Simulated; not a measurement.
# C on Ca(110): change of the work function, part 2 of 6

Wanted: Δφ(θ) for C/Ca(110), starting from the longbridge site.

Plane-wave DFT, PBE, built-in PAW (the session's first sound run).

So far, work function, upper face (eV): step 2 (the clean slab) 2.83.

In doubt: Bader basins on short bonds can need a finer grid, which would bear on Bader charges.

### Step 3. The covered slab, k-mesh 2×3×1, coverage 0.111 ML

System of this step: Ca45C (C/Ca(110)). The cell holds 46 atoms: 45 Ca and 1 C. Its edges and angles: a = 16.740 Å, b = 11.837 Å, c = 26.173 Å, α = 90.0°, β = 90.0°, γ = 90.0°. Vacuum lies along c.

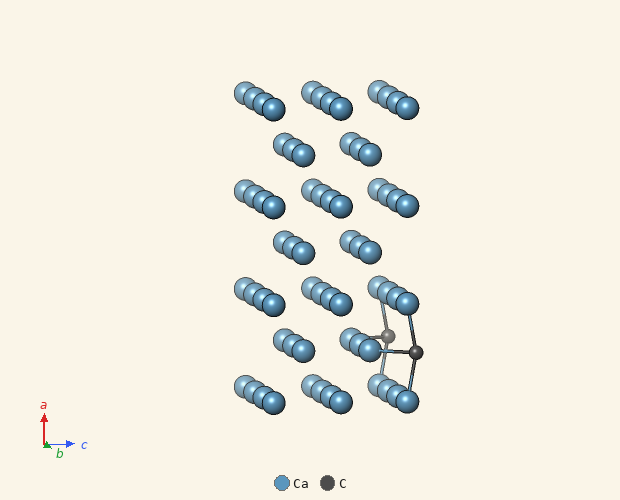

The cell of this step (calcium blue, carbon dark grey). Bonds to atoms that aren't drawn are left out. Some periodic images of atoms are drawn too.

The clean slab as it ended is repeated in the plane and the adsorbate is set on one face; the cell's size fixes the coverage, and the k-mesh shrinks with it to keep the sampling density about even. Adsorbate and upper layers relax, since the dipole depends on the height.

File input.yaml:

```yaml
crystal:
  lattice:
    - [16.74, 0.0, 0.0]
    - [0.0, 11.836967517, 0.0]
    - [0.0, 0.0, 26.1727890428]
  atoms:
    - { symbol: Ca, position: [0.0, 0.0, 0.3438685875] }
    - { symbol: Ca, position: [0.1666666667, 0.1666666667, 0.4192456486] }
    - { symbol: Ca, position: [0.0, 0.0, 0.4915051857] }
    - { symbol: Ca, position: [0.1666666667, 0.1666666667, 0.5654441803] }
    - { symbol: Ca, position: [0.0, 0.0, 0.637027602] }
    - { symbol: Ca, position: [0.0, 0.3333333333, 0.3438685875] }
    - { symbol: Ca, position: [0.1666666667, 0.5, 0.4192456486] }
    - { symbol: Ca, position: [0.0, 0.3333333333, 0.4915051857] }
    - { symbol: Ca, position: [0.1666666667, 0.5, 0.5654441803] }
    - { symbol: Ca, position: [0.0, 0.3333333333, 0.637027602] }
    - { symbol: Ca, position: [0.0, 0.6666666667, 0.3438685875] }
    - { symbol: Ca, position: [0.1666666667, 0.8333333333, 0.4192456486] }
    - { symbol: Ca, position: [0.0, 0.6666666667, 0.4915051857] }
    - { symbol: Ca, position: [0.1666666667, 0.8333333333, 0.5654441803] }
    - { symbol: Ca, position: [0.0, 0.6666666667, 0.637027602] }
    - { symbol: Ca, position: [0.3333333333, 0.0, 0.3438685875] }
    - { symbol: Ca, position: [0.5, 0.1666666667, 0.4192456486] }
    - { symbol: Ca, position: [0.3333333333, 0.0, 0.4915051857] }
    - { symbol: Ca, position: [0.5, 0.1666666667, 0.5654441803] }
    - { symbol: Ca, position: [0.3333333333, 0.0, 0.637027602] }
    - { symbol: Ca, position: [0.3333333333, 0.3333333333, 0.3438685875] }
    - { symbol: Ca, position: [0.5, 0.5, 0.4192456486] }
    - { symbol: Ca, position: [0.3333333333, 0.3333333333, 0.4915051857] }
    - { symbol: Ca, position: [0.5, 0.5, 0.5654441803] }
    - { symbol: Ca, position: [0.3333333333, 0.3333333333, 0.637027602] }
    - { symbol: Ca, position: [0.3333333333, 0.6666666667, 0.3438685875] }
    - { symbol: Ca, position: [0.5, 0.8333333333, 0.4192456486] }
    - { symbol: Ca, position: [0.3333333333, 0.6666666667, 0.4915051857] }
    - { symbol: Ca, position: [0.5, 0.8333333333, 0.5654441803] }
    - { symbol: Ca, position: [0.3333333333, 0.6666666667, 0.637027602] }
    - { symbol: Ca, position: [0.6666666667, 0.0, 0.3438685875] }
    - { symbol: Ca, position: [0.8333333333, 0.1666666667, 0.4192456486] }
    - { symbol: Ca, position: [0.6666666667, 0.0, 0.4915051857] }
    - { symbol: Ca, position: [0.8333333333, 0.1666666667, 0.5654441803] }
    - { symbol: Ca, position: [0.6666666667, 0.0, 0.637027602] }
    - { symbol: Ca, position: [0.6666666667, 0.3333333333, 0.3438685875] }
    - { symbol: Ca, position: [0.8333333333, 0.5, 0.4192456486] }
    - { symbol: Ca, position: [0.6666666667, 0.3333333333, 0.4915051857] }
    - { symbol: Ca, position: [0.8333333333, 0.5, 0.5654441803] }
    - { symbol: Ca, position: [0.6666666667, 0.3333333333, 0.637027602] }
    - { symbol: Ca, position: [0.6666666667, 0.6666666667, 0.3438685875] }
    - { symbol: Ca, position: [0.8333333333, 0.8333333333, 0.4192456486] }
    - { symbol: Ca, position: [0.6666666667, 0.6666666667, 0.4915051857] }
    - { symbol: Ca, position: [0.8333333333, 0.8333333333, 0.5654441803] }
    - { symbol: Ca, position: [0.6666666667, 0.6666666667, 0.637027602] }
    - { symbol: C, position: [0.1666666667, 0.0, 0.6561314125] }
kpoints:
  mp_grid: { grid: [2, 3, 1] }
hamiltonian:
  xc: pbe
scf:
  occupations: { method: fermi_dirac, width: 0.1 }
  convergence: { dr2_threshold: 1.0e-08 }
efield:
  axis: 3
  dipole_correction: true
  ramp_position: 0.97
  ramp_width: 0.06
relax:
  f_tol: 0.02
  max_steps: 60
  constraints:
    - { sites: [0, 1, 5, 6, 10, 11, 15, 16, 20, 21, 25, 26, 30, 31, 35, 36, 40, 41] }
output:
  bader: true
  write_potential: true
  write_density: true
  volumetric_format: npy
```

The run is started by

```console
$ dft run input.yaml --threads 4 --pin off --max-ram 12288MiB --backend cpu --events-out ev --progress --plain --runs-dir out
```

Numbers of over 12 decimals in the logs are rounded to 6 here.

Output:

```text
[...]
Crystal: 46 atoms, lattice volume = 5186.160 Å³
Basis set: ecut = 420 eV, 101371 PW (Γ), exchange–correlation on 240×160×360 points (8 copies of the dense FFT grid, shifted against one another)
Bands: 273, of which v1, the nominal top of the filled ones, is band 227 counted from 1 (226 counted from 0)
Symmetry: 4 space group operations
[...]
k-points: 4 of 6
[...]
SCF iter   1: F=—  HF=-81993.979604 eV  |F-HF|=—  |Δ(HF+E_count)|=         —  Δρ=1.54e-3  dr2=2.66e0  ethr=1.77e-3  p=-0.302 e·Å  D=-1.06e-2 V/Å  ΔV_dip=0.28 eV  dr2_dipole=2.36e-1  V_vac-E_F(+/−)=2.82/2.54 eV  ⟨swp⟩=21.0  Hψ=7761  notcnv=0
[...]
SCF iter  10: F=-81993.858235 eV  HF=-81993.858235 eV  |F-HF|=5.38e-10  |Δ(HF+E_count)|=   2.00e-7  Δρ=1.44e-7  dr2=4.91e-9  ethr=2.20e-12  p=-0.145 e·Å  D=-5.07e-3 V/Å  ΔV_dip=0.13 eV  dr2_dipole=1.68e-10  V_vac-E_F(+/−)=2.95/2.82 eV  ⟨swp⟩=19.8  Hψ=10624  notcnv=0
SCF 1 converged in 10 iterations: F = -81993.858235 eV  dr2 = 4.91e-9
[...]
relax step   1: F+E_penalty+E_count = -81993.85823480 eV  Δ(F+E_penalty+E_count) = +0.000e0 eV  max|allowed force component| = 1.915e0 eV/Å  Δτ_max = 0.0000 Å  (10 SCF iters, accepted)
[...]
SCF iter   1: F=—  HF=-81994.840510 eV  |F-HF|=—  |Δ(HF+E_count)|=         —  Δρ=3.79e-3  dr2=3.12e0  ethr=4.80e-4  p=-0.145 e·Å  D=-5.07e-3 V/Å  ΔV_dip=0.13 eV  dr2_dipole=6.85e-2  V_vac-E_F(+/−)=2.96/2.82 eV  ⟨swp⟩=1.0  Hψ=3306  notcnv=0
[...]
eigensolver tolerance schedule calibrated: the retry pair's looser diagonalisation under-reported the residual by θ = 0.30 (0.37/decade); ethr = c·dr2/N_el runs at the constant in force after the calibration composes with the one it found (an armed cap, an earlier calibration), c = 7.2e-3
[...]
SCF iter   2: F=—  HF=-81994.628203 eV  |F-HF|=—  |Δ(HF+E_count)|=   2.12e-1  Δρ=1.52e-3  dr2=5.61e-1  ethr=4.97e-5  p=-0.100 e·Å  D=-3.50e-3 V/Å  ΔV_dip=0.09 eV  dr2_dipole=2.91e-2  V_vac-E_F(+/−)=2.90/2.81 eV  ⟨swp⟩=4.5  Hψ=2141  notcnv=0
[...]
SCF iter  10: F=-81994.617867 eV  HF=-81994.617867 eV  |F-HF|=1.37e-9  |Δ(HF+E_count)|=   6.93e-9  Δρ=1.62e-7  dr2=4.31e-9  ethr=1.00e-12  p=-0.105 e·Å  D=-3.67e-3 V/Å  ΔV_dip=0.10 eV  dr2_dipole=6.47e-11  V_vac-E_F(+/−)=2.91/2.82 eV  ⟨swp⟩=14.0  Hψ=9589  notcnv=0
SCF 2 converged in 10 iterations: F = -81994.617867 eV  dr2 = 4.31e-9
[...]
relax step   2: F+E_penalty+E_count = -81994.61786652 eV  Δ(F+E_penalty+E_count) = -7.596e-1 eV  max|allowed force component| = 1.876e0 eV/Å  Δτ_max = 0.1992 Å  (10 SCF iters, accepted)
[...]
SCF iter  10: F=-81995.335521 eV  HF=-81995.335521 eV  |F-HF|=2.40e-9  |Δ(HF+E_count)|=   2.05e-9  Δρ=1.74e-7  dr2=5.54e-9  ethr=1.00e-12  p=-0.064 e·Å  D=-2.24e-3 V/Å  ΔV_dip=0.06 eV  dr2_dipole=1.19e-9  V_vac-E_F(+/−)=2.87/2.82 eV  ⟨swp⟩=12.2  Hψ=8800  notcnv=0
SCF 3 converged in 10 iterations: F = -81995.335521 eV  dr2 = 5.54e-9
relax step   3: F+E_penalty+E_count = -81995.33552080 eV  Δ(F+E_penalty+E_count) = -7.177e-1 eV  max|allowed force component| = 1.592e0 eV/Å  Δτ_max = 0.1963 Å  (10 SCF iters, accepted)
[...]
relax step   4: F+E_penalty+E_count = -81995.80244343 eV  Δ(F+E_penalty+E_count) = -4.669e-1 eV  max|allowed force component| = 8.368e-1 eV/Å  Δτ_max = 0.1970 Å  (10 SCF iters, accepted)
[...]
relax step   5: F+E_penalty+E_count = -81996.04371236 eV  Δ(F+E_penalty+E_count) = -2.413e-1 eV  max|allowed force component| = 4.540e-1 eV/Å  Δτ_max = 0.2000 Å  (9 SCF iters, accepted)
[...]
relax step   6: F+E_penalty+E_count = -81996.15406353 eV  Δ(F+E_penalty+E_count) = -1.104e-1 eV  max|allowed force component| = 3.656e-1 eV/Å  Δτ_max = 0.1926 Å  (10 SCF iters, accepted)
[...]
relax step   7: F+E_penalty+E_count = -81996.17677802 eV  Δ(F+E_penalty+E_count) = -2.271e-2 eV  max|allowed force component| = 1.470e-1 eV/Å  Δτ_max = 0.1921 Å  (9 SCF iters, accepted)
[...]
relax step   8: F+E_penalty+E_count = -81996.19664260 eV  Δ(F+E_penalty+E_count) = -1.986e-2 eV  max|allowed force component| = 3.164e-2 eV/Å  Δτ_max = 0.1295 Å  (9 SCF iters, accepted)
[...]
relax step   9: F+E_penalty+E_count = -81996.20218538 eV  Δ(F+E_penalty+E_count) = -5.543e-3 eV  max|allowed force component| = 1.909e-2 eV/Å  Δτ_max = 0.1082 Å  (9 SCF iters, accepted)
SCF iter   1: F=—  HF=-81996.205477 eV  |F-HF|=—  |Δ(HF+E_count)|=         —  Δρ=2.65e-4  dr2=1.23e-2  ethr=2.44e-5  p=0.067 e·Å  D=2.33e-3 V/Å  ΔV_dip=-0.06 eV  dr2_dipole=1.41e-4  V_vac-E_F(+/−)=2.75/2.81 eV  ⟨swp⟩=3.2  Hψ=1837  notcnv=0
[...]
SCF iter   8: F=-81996.202735 eV  HF=-81996.202735 eV  |F-HF|=5.40e-9  |Δ(HF+E_count)|=   1.77e-8  Δρ=3.50e-7  dr2=9.42e-9  ethr=2.20e-12  p=0.066 e·Å  D=2.31e-3 V/Å  ΔV_dip=-0.06 eV  dr2_dipole=4.64e-10  V_vac-E_F(+/−)=2.75/2.81 eV  ⟨swp⟩=12.8  Hψ=8296  notcnv=0
SCF 10 converged in 8 iterations: F = -81996.202735 eV  dr2 = 9.42e-9
relax step  10: F+E_penalty+E_count = -81996.20273517 eV  Δ(F+E_penalty+E_count) = -5.498e-4 eV  max|allowed force component| = 3.556e-3 eV/Å  Δτ_max = 0.0296 Å  (8 SCF iters, accepted)
NSCF: frozen V_eff on 4 k-points
[...]
WARN: The output density's exchange-correlation potential varies sharply where the density is thin. Do not read a vacuum level from v_tot or v_xc, or from such a field of the output density. On a cell that repeats whose density bears no net charge and no dipole along the vacuum's axis use v_es (v_loc + v_h of the components); under efield.dipole_correction with no amplitude use v_es + v_field, which holds any externa [...]
SCF converged after 8 iterations
Free energy (F): -81996.202735 eV
[...]
Internal energy: -81994.135131 eV  (E = F + TS)
E sigma→0 (E₀):  -81995.168933 eV
Entropy (-TS):   -2.067604 eV (-44.948 meV/atom)
Fermi energy:    0.155394 eV
Dipole field:    D = 0.002308 V/Å  (p = 0.066156 e·Å, saw-weighted, corrected)
Work function:   Φ+ = 2.7538 eV   Φ− = 2.8142 eV
[...]
--- Forces (eV/Å), atoms counted from 1 ---
  atom   1  Ca     0.00704778     0.00000000     0.12907180
  atom   2  Ca    -0.00000000     0.05716806    -0.18801338
  atom   3  Ca     0.00254760     0.00000000     0.00012400
  atom   4  Ca     0.00000000     0.00281222    -0.00159493
  atom   5  Ca    -0.00077962     0.00000000     0.00167803
  atom   6  Ca    -0.00135190     0.01596573     0.07508202
  atom   7  Ca     0.00000000     0.00000000    -0.06230706
  atom   8  Ca     0.00108394    -0.00065664    -0.00002354
  atom   9  Ca     0.00000000     0.00000000    -0.00115379
  atom  10  Ca    -0.00355615    -0.00127430     0.00010187
  atom  11  Ca    -0.00135190    -0.01596573     0.07508202
  atom  12  Ca    -0.00000000    -0.05716806    -0.18801338
  atom  13  Ca     0.00108394     0.00065664    -0.00002354
  atom  14  Ca     0.00000000    -0.00281222    -0.00159493
  atom  15  Ca    -0.00355615     0.00127430     0.00010187
  atom  16  Ca    -0.00704778     0.00000000     0.12907180
  atom  17  Ca    -0.01157400    -0.02701721    -0.04250760
  atom  18  Ca    -0.00254760     0.00000000     0.00012400
  atom  19  Ca     0.00072547    -0.00110062    -0.00021448
  atom  20  Ca     0.00077962     0.00000000     0.00167803
  atom  21  Ca     0.00135190     0.01596573     0.07508202
  atom  22  Ca     0.03826740     0.00000000    -0.10358077
  atom  23  Ca    -0.00108394    -0.00065664    -0.00002354
  atom  24  Ca     0.00085637     0.00000000    -0.00080199
  atom  25  Ca     0.00355615    -0.00127430     0.00010187
  atom  26  Ca     0.00135190    -0.01596573     0.07508202
  atom  27  Ca    -0.01157400     0.02701721    -0.04250760
  atom  28  Ca    -0.00108394     0.00065664    -0.00002354
  atom  29  Ca     0.00072547     0.00110062    -0.00021448
  atom  30  Ca     0.00355615     0.00127430     0.00010187
  atom  31  Ca     0.00000000     0.00000000     0.09384404
  atom  32  Ca     0.01157400    -0.02701721    -0.04250760
  atom  33  Ca     0.00000000     0.00000000    -0.00098560
  atom  34  Ca    -0.00072547    -0.00110062    -0.00021448
  atom  35  Ca     0.00000000     0.00000000     0.00034981
  atom  36  Ca     0.00000000    -0.00663429     0.08297398
  atom  37  Ca    -0.03826740     0.00000000    -0.10358077
  atom  38  Ca     0.00000000    -0.00031153    -0.00052350
  atom  39  Ca    -0.00085637     0.00000000    -0.00080199
  atom  40  Ca     0.00000000    -0.00000603     0.00075640
  atom  41  Ca     0.00000000     0.00663429     0.08297398
  atom  42  Ca     0.01157400     0.02701721    -0.04250760
  atom  43  Ca     0.00000000     0.00031153    -0.00052350
  atom  44  Ca    -0.00072547     0.00110062    -0.00021448
  atom  45  Ca     0.00000000     0.00000603     0.00075640
  atom  46  C      0.00000000     0.00000000     0.00038431
  max |Σ_I F_I| component: 6.41e-5 eV/Å
--- Band table (eV) ---
  k-point 0: bands = [... 223 lower, 0.0635, 0.1346, 0.1428, 0.1518, 0.1801, 0.1839, 0.2068, 0.2805, ... 42 higher]
  k-point 1: bands = [... 223 lower, 0.0576, 0.0686, 0.1132, 0.2118, 0.2195, 0.2261, 0.2522, 0.2955, ... 42 higher]
  k-point 2: bands = [... 223 lower, 0.1513, 0.1523, 0.2072, 0.2169, 0.2201, 0.2281, 0.2361, 0.2628, ... 42 higher]
  k-point 3: bands = [... 223 lower, 0.0248, 0.0897, 0.0924, 0.1006, 0.1289, 0.1482, 0.1830, 0.1951, ... 42 higher]
--- Relaxed structure (10 steps of the walk, 10 accepted, 0 SCFs on fresh bases) ---
  F+E_penalty+E_count = -81996.20273517 eV   max|allowed force component| = 3.556e-3 eV/Å
  atoms:
    - { symbol: Ca, position: [1.666665959832375e-11, 0.0, 0.343869] }
    - { symbol: Ca, position: [0.166667, 0.1666666667, 0.419246] }
    - { symbol: Ca, position: [0.00339244, 0.0, 0.493824] }
    - { symbol: Ca, position: [0.166667, 0.173035, 0.564320] }
    - { symbol: Ca, position: [0.039930, 0.0, 0.639613] }
    - { symbol: Ca, position: [1.666665959832375e-11, 0.3333333333, 0.343869] }
    - { symbol: Ca, position: [0.166667, 0.5, 0.419246] }
    - { symbol: Ca, position: [-0.00190501, 0.335189, 0.491240] }
    - { symbol: Ca, position: [0.166667, 0.5, 0.566063] }
    - { symbol: Ca, position: [-0.0032785, 0.337618, 0.637789] }
    - { symbol: Ca, position: [1.666665959832375e-11, 0.6666666667, 0.343869] }
    - { symbol: Ca, position: [0.166667, 0.833333, 0.419246] }
    - { symbol: Ca, position: [-0.00190501, 0.664811, 0.491240] }
    - { symbol: Ca, position: [0.166667, 0.826965, 0.564320] }
    - { symbol: Ca, position: [-0.0032785, 0.662382, 0.637789] }
    - { symbol: Ca, position: [0.333333, 0.0, 0.343869] }
    - { symbol: Ca, position: [0.500000, 0.1666666667, 0.419246] }
    - { symbol: Ca, position: [0.329941, 0.0, 0.493824] }
    - { symbol: Ca, position: [0.497192, 0.164547, 0.567005] }
    - { symbol: Ca, position: [0.293404, 0.0, 0.639613] }
    - { symbol: Ca, position: [0.333333, 0.3333333333, 0.343869] }
    - { symbol: Ca, position: [0.500000, 0.5, 0.419246] }
    - { symbol: Ca, position: [0.335238, 0.335189, 0.491240] }
    - { symbol: Ca, position: [0.502102, 0.5, 0.565679] }
    - { symbol: Ca, position: [0.336612, 0.337618, 0.637789] }
    - { symbol: Ca, position: [0.333333, 0.6666666667, 0.343869] }
    - { symbol: Ca, position: [0.500000, 0.833333, 0.419246] }
    - { symbol: Ca, position: [0.335238, 0.664811, 0.491240] }
    - { symbol: Ca, position: [0.497192, 0.835453, 0.567005] }
    - { symbol: Ca, position: [0.336612, 0.662382, 0.637789] }
    - { symbol: Ca, position: [0.666667, 0.0, 0.343869] }
    - { symbol: Ca, position: [0.833333, 0.1666666667, 0.419246] }
    - { symbol: Ca, position: [0.666667, 0.0, 0.492549] }
    - { symbol: Ca, position: [0.836142, 0.164547, 0.567005] }
    - { symbol: Ca, position: [0.666667, 0.0, 0.637351] }
    - { symbol: Ca, position: [0.666667, 0.3333333333, 0.343869] }
    - { symbol: Ca, position: [0.833333, 0.5, 0.419246] }
    - { symbol: Ca, position: [0.666667, 0.331784, 0.491777] }
    - { symbol: Ca, position: [0.831232, 0.5, 0.565679] }
    - { symbol: Ca, position: [0.666667, 0.332291, 0.637432] }
    - { symbol: Ca, position: [0.666667, 0.6666666667, 0.343869] }
    - { symbol: Ca, position: [0.833333, 0.833333, 0.419246] }
    - { symbol: Ca, position: [0.666667, 0.668216, 0.491777] }
    - { symbol: Ca, position: [0.836142, 0.835453, 0.567005] }
    - { symbol: Ca, position: [0.666667, 0.667709, 0.637432] }
    - { symbol: C, position: [0.166667, 0.0, 0.605383] }
--- Bader charges: 46 sites ---
  site symbol  charge [e]  shift [e]
     0     Ca     -0.2664     0.0000
     1     Ca      0.0240     0.0000
     2     Ca      0.1502     0.0000
     3     Ca      0.9601     0.0004
     4     Ca      0.9168     0.0005
     5     Ca     -0.3598     0.0000
     6     Ca      0.1421     0.0000
     7     Ca      0.2929     0.0000
     8     Ca      0.1118     0.0000
     9     Ca     -0.5597     0.0000
    10     Ca     -0.3598     0.0000
    11     Ca      0.0241     0.0000
    12     Ca      0.2929     0.0000
    13     Ca      0.9601     0.0004
    14     Ca     -0.5597     0.0000
    15     Ca     -0.2664     0.0000
    16     Ca      0.2339     0.0000
    17     Ca      0.1502     0.0000
    18     Ca      0.1632     0.0000
    19     Ca      0.9168     0.0005
    20     Ca     -0.3598     0.0000
    21     Ca      0.1293     0.0000
    22     Ca      0.2929     0.0000
    23     Ca      0.3275     0.0000
    24     Ca     -0.5597     0.0000
    25     Ca     -0.3598     0.0000
    26     Ca      0.2339     0.0000
    27     Ca      0.2929     0.0000
    28     Ca      0.1632     0.0000
    29     Ca     -0.5597     0.0000
    30     Ca     -0.3547     0.0000
    31     Ca      0.2339     0.0000
    32     Ca      0.3215     0.0000
    33     Ca      0.1632     0.0000
    34     Ca     -0.5264     0.0000
    35     Ca     -0.3559     0.0000
    36     Ca      0.1293     0.0000
    37     Ca      0.3206     0.0000
    38     Ca      0.3275     0.0000
    39     Ca     -0.3955     0.0000
    40     Ca     -0.3559     0.0000
    41     Ca      0.2339     0.0000
    42     Ca      0.3206     0.0000
    43     Ca      0.1632     0.0000
    44     Ca     -0.3955     0.0000
    45      C     -2.3975     0.0017
  estimated error of the sums over rays = 7.0e-4 e
```

The job ended after 35 min (4 threads of Arm Neoverse V2, shared host; peak memory 8.3 GiB; 2.3 h of CPU time).

Relaxation path:

```tsv
step	energy less that of the first step (eV)	largest force component (eV/Å)
1	0.0000	1.9147
2	-0.7596	1.8760
3	-1.4773	1.5921
4	-1.9442	0.8368
5	-2.1855	0.4540
6	-2.2958	0.3656
7	-2.3185	0.1470
8	-2.3384	0.0316
9	-2.3439	0.0191
10	-2.3445	0.0036
```

The run keeps the 4 symmetry operations that it works with, so distortions that break them were not tested.

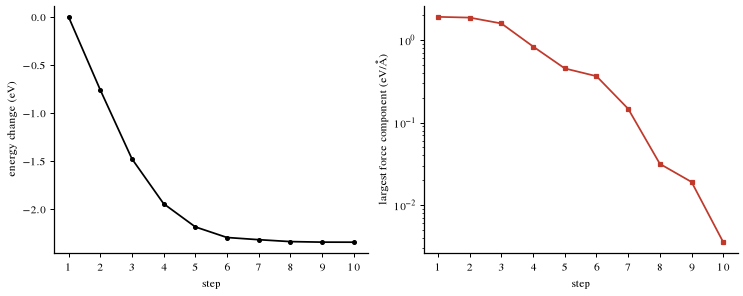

Energy and largest force along the relaxation.

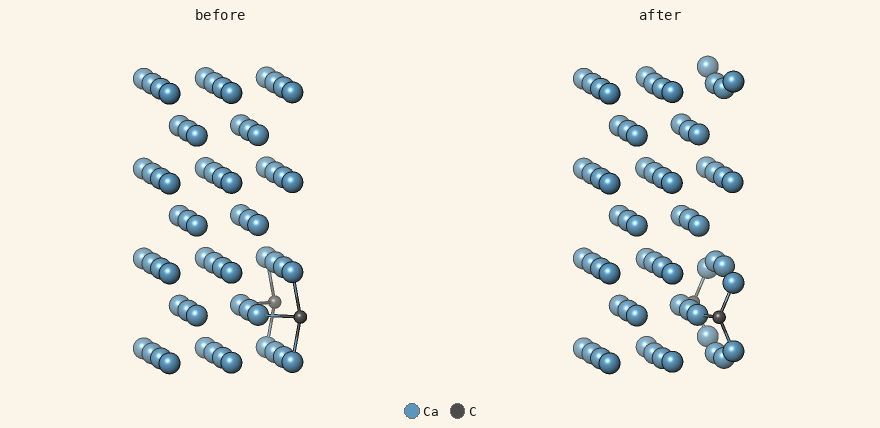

Before and after, at one scale. Bonds to atoms that aren't drawn are left out.

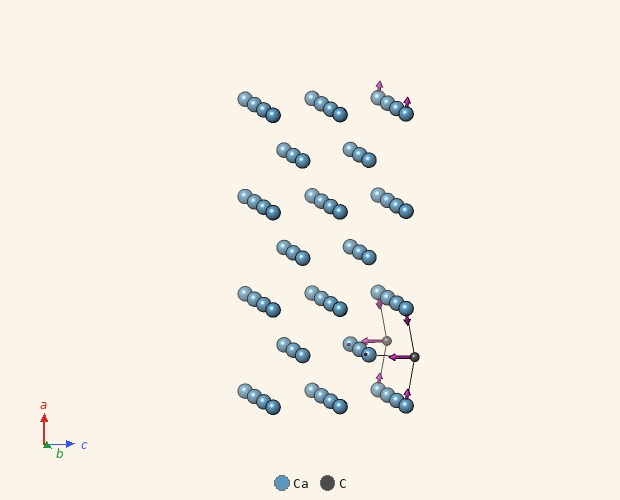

Displacements in the relaxation, scaled; the longest in the cell stands for 1.33 Å. Bonds to atoms that aren't drawn are left out. Some periodic images of atoms are drawn too.

The atoms that moved most (Å):

```tsv
atom	dx	dy	dz	length
C46	0.000	0.000	-1.328	1.328
Ca5	0.668	0.000	0.068	0.672
Ca20	-0.668	0.000	0.068	0.672
Ca3	0.057	0.000	0.061	0.083
Ca18	-0.057	0.000	0.061	0.083
Ca4	0.000	0.075	-0.029	0.081
Ca14	0.000	-0.075	-0.029	0.081
Ca25	0.055	0.051	0.020	0.077
```

Numbers from this step:

- energy at zero smearing: -81995.1689 eV
- work function, upper face: 2.754 eV
- work function, lower face: 2.814 eV
- dipole along the normal: 0.06616 e·Å
- step between the vacuum levels: -0.06041 eV

Running mean over 1.973 Å of the planar mean; the ramp of the sawtooth is left out. The electron's electrostatic potential energy less the Fermi level by z:

```tsv
z (Å)	electron's electrostatic potential energy less the Fermi level (eV)
4	2.81
6	2.69
8	-0.385
10	-2.93
12	-3.04
14	-2.88
16	-3.30
18	0.700
20	2.68
22	2.75
```

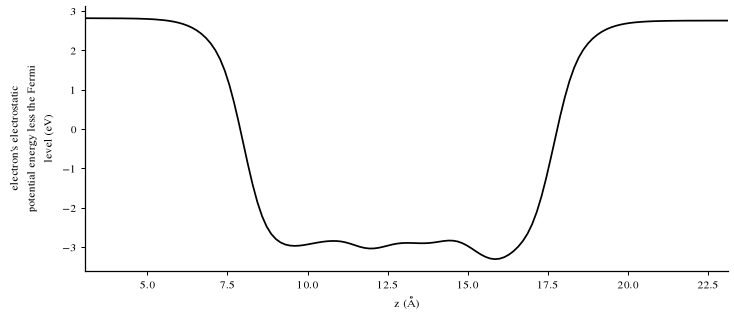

Electron's electrostatic potential energy less the Fermi level, plotted against z.

The relaxation took 10 steps and lowered the energy by 2.3 eV; the largest force on the free atoms ends at 0.0036 eV/Å.

The covered face has 2.75 eV, -0.08 eV against the clean one; the bare back face has moved by -0.01 eV, a measure of how thin the slab is. The added atoms end 0.9 Å under the highest substrate atom on average, so this is no overlayer any more.

(Continued in part 3 of 6.)

[Logs are printed without paths, hosts, clocks, repeated set-up lines and the standing remarks that a program may print on its own settings, such as how far it seeks lower states.]

[Hosts, paths, dates, database ids (printed as entryN), source tags and the programs' standing remarks are cut or masked in the printed files.]

[Maps of the electrostatic potential energy from the program leave out the sawtooth potential of an applied field or a dipole correction, so their vacuum need not be flat; planar profiles and work functions include it.]
